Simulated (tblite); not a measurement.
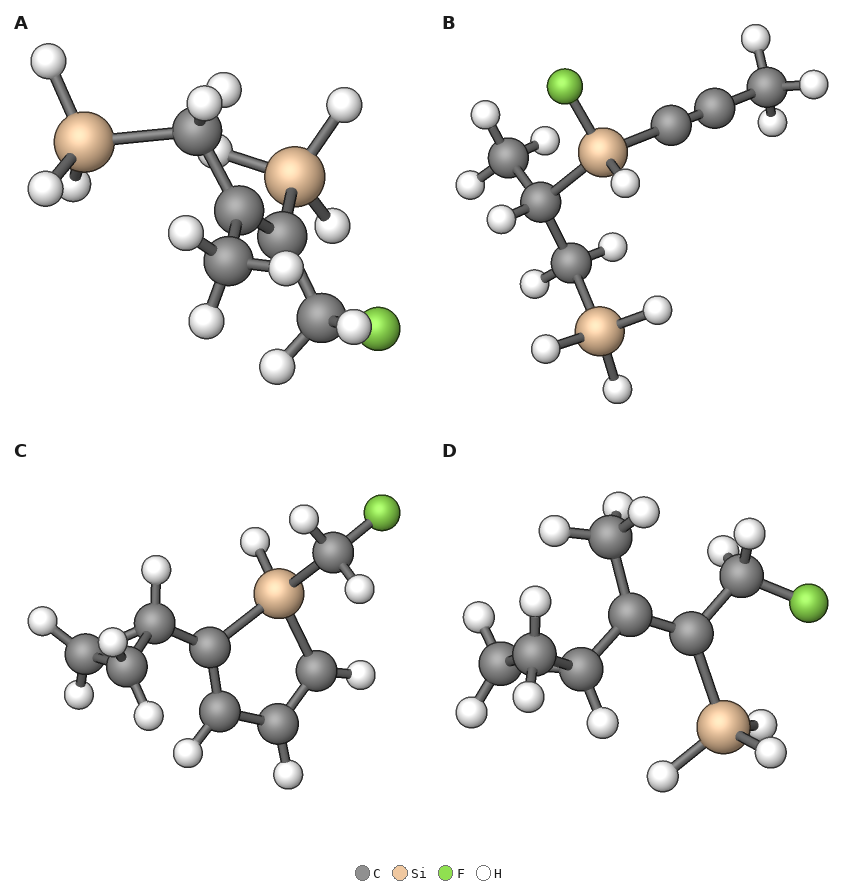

The picture comes from a calculation with tblite.

```xyz
22
charge 0, multiplicity 1
C     3.9127    0.5832    0.4006
C     2.6798   -0.0201   -0.0476
C     1.6570   -0.5322   -0.4282
Si    0.0645   -1.2931   -0.9541
F     0.2041   -2.8955   -0.7447
C    -1.3337   -0.7057    0.2020
C    -1.0932   -1.2212    1.6247
C    -1.4960    0.8181    0.2249
Si   -2.1179    1.6063   -1.3866
H     4.4154   -0.0821    1.1021
H     3.7075    1.5325    0.8953
H     4.5696    0.7614   -0.4501
H    -0.1973   -1.1580   -2.3801
H    -2.2792   -1.1388   -0.1472
H    -0.9944   -2.3047    1.6352
H    -1.9220   -0.9475    2.2780
H    -0.1810   -0.7918    2.0362
H    -0.5430    1.2712    0.5105
H    -2.2026    1.0753    1.0212
H    -1.1002    1.5173   -2.4360
H    -2.4205    3.0173   -1.1296
H    -3.3401    0.9275   -1.8271
```

### Which picture belongs to the input above?

B. The file holds C6H13FSi2, `CC#C[Si@@H](F)[C@@H](C)C[SiH3]`.

Timing: 4 timed runs behind this (inputs of 21 to 22 atoms) took 1.6 to 2.1 s of wall time each, on one thread of Arm Neoverse N1. The hosts were shared with other jobs, which can slow a run.
